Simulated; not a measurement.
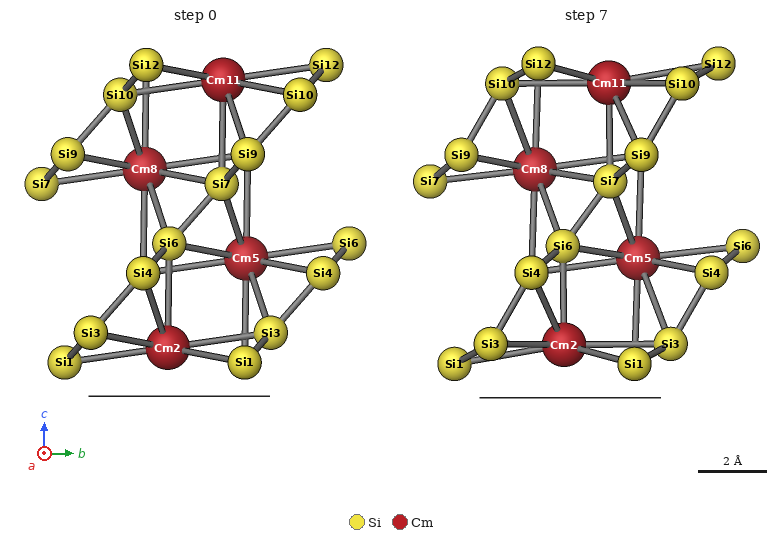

The structure of a slab of composition CmSi₂ (cut from the P6/mmm phase) before (left) and after (right) a relaxation, at one scale.

A ball-and-stick model of the 2 × 1 repeat of the cell, outlined in the plane, without the vacuum, seen along the a axis.

The slab is the (1 0 1) face of CmSi2.

Theory: DFT PBE, scalar-relativistic, plane waves, PAW.

Input file:
```yaml
crystal:
  lattice:
    - [4.0593010103, 0.0, 0.0]
    - [-2.0296505051, 5.3229986671, 0.0]
    - [0.0, 0.0, 23.7990655468]
  atoms:
    - { symbol: Si, position: [0.4317355211, 0.8634710422, 0.3151384236] }
    - { symbol: Cm, position: [0.7180826253, 0.4361652506, 0.3336245813], spin: 7.07 }
    - { symbol: Si, position: [0.0044297295, 0.008859459, 0.3521107389] }
    - { symbol: Si, position: [0.1498181464, 0.2996362927, 0.4260553694] }
    - { symbol: Cm, position: [0.4361652506, 0.8723305012, 0.4445415271], spin: 7.07 }
    - { symbol: Si, position: [0.7225123548, 0.4450247096, 0.4630276847] }
    - { symbol: Si, position: [0.8679007717, 0.7358015433, 0.5369723153] }
    - { symbol: Cm, position: [0.1542478759, 0.3084957518, 0.5554584729], spin: 7.07 }
    - { symbol: Si, position: [0.4405949801, 0.8811899602, 0.5739446306] }
    - { symbol: Si, position: [0.585983397, 0.1719667939, 0.6478892611] }
    - { symbol: Cm, position: [0.8723305012, 0.7446610024, 0.6663754187], spin: 7.07 }
    - { symbol: Si, position: [0.1586776054, 0.3173552108, 0.6848615764] }
basis:
  ecutwfc: 420
kpoints:
  mp_grid: { grid: [9, 7, 1] }
hamiltonian:
  xc: pbe
scf:
  occupations: { method: gaussian, width: 0.1 }
  lower_state_search: "off"
output:
  forces: true
  eigenvalues: true
  populations: true
  write_density: true
  write_potential: true
  elf: true
  volumetric_format: npy
magnetization:
  spin_polarized: true
relax:
  adjacent_minimum: "off"
  f_tol: 0.02
  max_steps: 60
efield:
  axis: 3
  dipole_correction: true
  ramp_width: 0.04
checkpoint:
  read: start.run
  write: ck
  compress: false
  write_wavefunctions: false
  write_every: 100000
```

Command:
```bash
dft run input.yaml --threads 4 --pin off --max-ram 10240MiB --backend cpu --events-out ev --progress --plain --runs-dir out
```

> Summarise the run.

The largest moves relative to the structure's centre, 0.42 Å, are those of Si3 and Si10. Si3 goes at 38° to the normal (−c side). By element the largest moves are Si 0.42 Å, Cm 0.18 Å. The cell doesn't change. Near-neighbour distances that change, for instance: Cm8–Si10 3.080 → 3.390 Å, Cm11–Si12 3.080 → 3.290 Å, Cm2–Si6 3.080 → 2.920 Å, Cm11–Si12 (another image) 3.080 → 2.963 Å. Bond angles that change, for instance: Cm2–Si1–Si3 139.5° → 148.9°, Si3–Si1–Cm5 67.6° → 74.6°, Cm2–Si1–Si3 67.6° → 60.8°. Over 6 accepted moves (7 points after the start) the energy falls by 0.274 eV per cell of the calculation. The largest force component goes from 0.54 to 0.0029 eV/Å. 1 step only repeated the SCF at the same geometry. The run may lie on a higher electronic state than the lowest, so the end point isn't shown to be the ground-state structure.

The PBE relaxation behind this (12 atoms in its input) took 6.4 min (wall time) on 4 threads of Intel Xeon 6975P-C (Granite Rapids), with a peak memory of 2.6 GiB. The host was shared, and the program was a development build.
